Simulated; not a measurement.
**C$_{2}$H$_{7}$CdNO: density, localisation and related maps**

Input

```
crystal:
  periodic: [false, false, false]
  atoms:
    - {symbol: C, position_ang: [0.389802, 1.196289, 0.909365]}
    - {symbol: N, position_ang: [-0.326307, 0.125780, 0.263611]}
    - {symbol: C, position_ang: [-0.358169, -1.058725, 1.083211]}
    - {symbol: Cd, position_ang: [-0.223816, -0.061120, -1.723262]}
    - {symbol: O, position_ang: [-0.398817, -0.153180, -3.676722]}
    - {symbol: H, position_ang: [-0.087021, 1.440396, 1.871453]}
    - {symbol: H, position_ang: [1.445137, 0.960226, 1.132133]}
    - {symbol: H, position_ang: [0.373530, 2.106544, 0.304133]}
    - {symbol: H, position_ang: [0.639624, -1.468287, 1.319325]}
    - {symbol: H, position_ang: [-0.940086, -1.853739, 0.609441]}
    - {symbol: H, position_ang: [-0.841963, -0.835724, 2.046938]}
    - {symbol: H, position_ang: [0.405086, -0.453561, -4.105826]}
basis:
  gaussian: {orbitals: def2-TZVPP}
hamiltonian: {xc: pbe0, dispersion: d4}
output: {orbitals: {seedname: orbitals}}
```

Launched as:

```sh
dft run in.yaml --threads 2 --pin off --events-out ev --progress --plain --max-ram 32768MiB --backend cuda --devices 0, --max-vram 18GiB
```

Geometry: PBE0-D4/def2-TZVP; core potentials replace the inner electrons of Cd.

Computed with RKS PBE0-D4/def2-TZVPP.

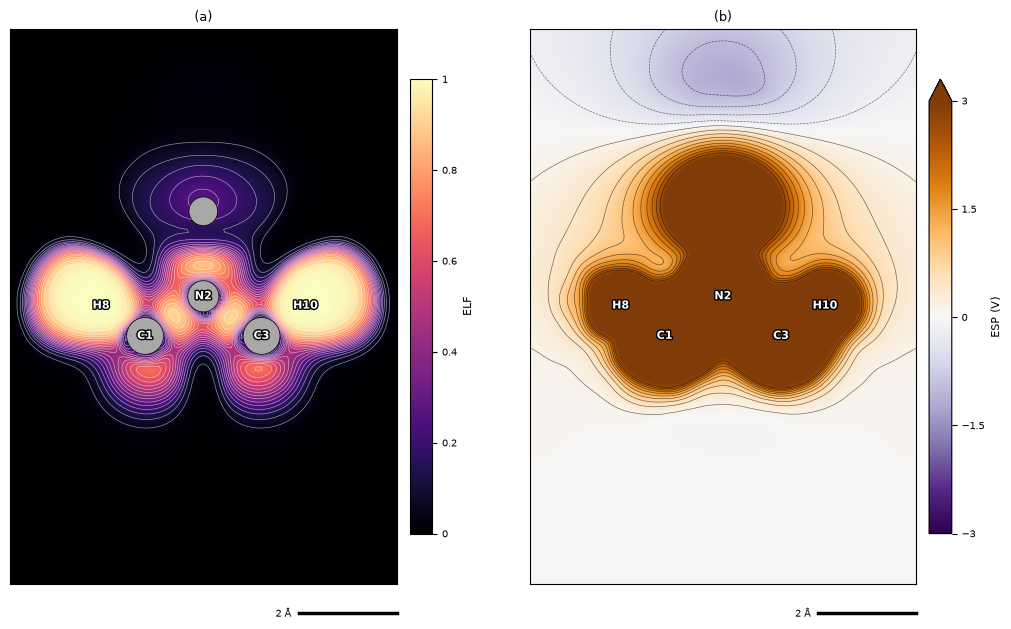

Figure 1. (a) electron localisation function; (b) molecular electrostatic potential on the plane of atoms C1, N2 and C3. Grey discs cover the atomic cores in the ELF map.

### Describe what can be read from this map.

The section cuts through C, N and H sites.
C–N (1.44 Å): the ELF peaks at about 0.90 between the atoms: a covalent bond.
C–H (1.09 Å): the ELF climbs to about 1 towards the hydrogen, as it does in any bond to H: an ordinary covalent bond to hydrogen.
In this plane, outside the dense part of the molecule, the potential is most negative (−1.2 V) near O5, which lies off the plane.

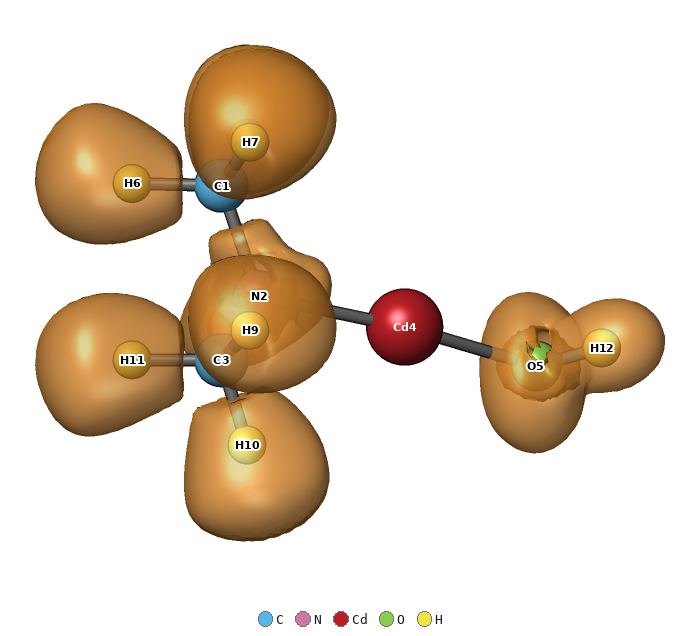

Figure 2. Isosurface of the electron localisation function at 0.75 (orange), seen at a tilt. Core shells and regions of very low density are left out.

### What do the ELF domains correspond to?

The ELF exceeds this value in six regions around hydrogen nuclei, one region on N in which the atom's valence shell and bonds are merged and one joined region spread over several atoms (H, O), in which their bonds and any lone pairs are merged. Profiles from the grid: Cd–O (1.96 Å): the ELF peaks at about 0.85 in the valence shell of O, 0.6 Å from its nucleus, and drops to about 0.15 between the two atoms.

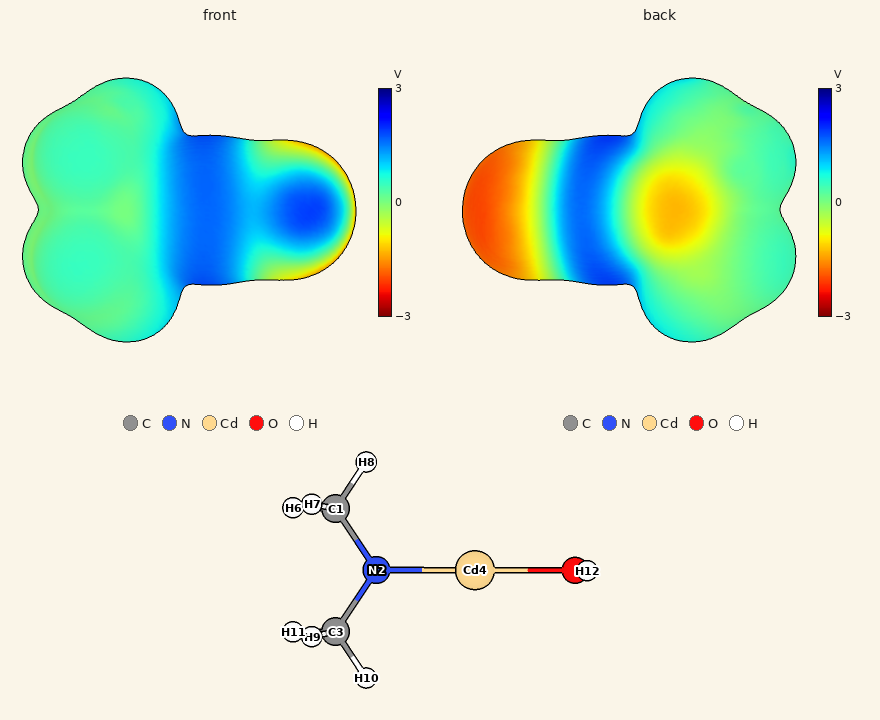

Figure 3. The electrostatic potential painted on the density surface at 0.002 e/bohr³, seen from the front and from behind; red is negative and blue positive. The bare structure is drawn below in the same view.

### Describe the electrostatic potential map.

The most negative region (about −2.0 V, or −46 kcal/mol for a unit charge) lies over O5, the most positive (about +1.9 V, or +44 kcal/mol for a unit charge) over Cd4 and H12. O5 is a likely acceptor of a hydrogen bond.

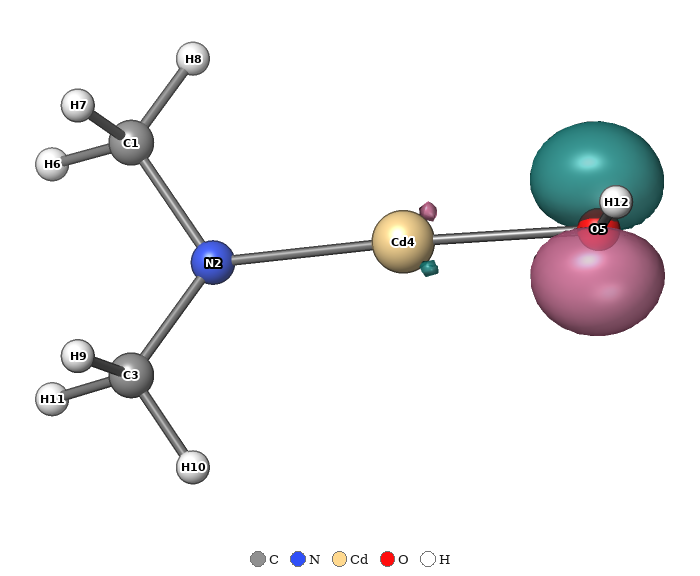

Figure 4. The HOMO−1 at ±0.3 Å⁻³ᐟ² (teal and pink are the two phases), seen at a tilt.

### Where does this orbital lie, and at what energy?

It lies mainly on O5 (about 85 %), Cd4 (about 10 %) and H12 (about 5 %); largely a lone pair of O5. Its energy is −7.89 eV.
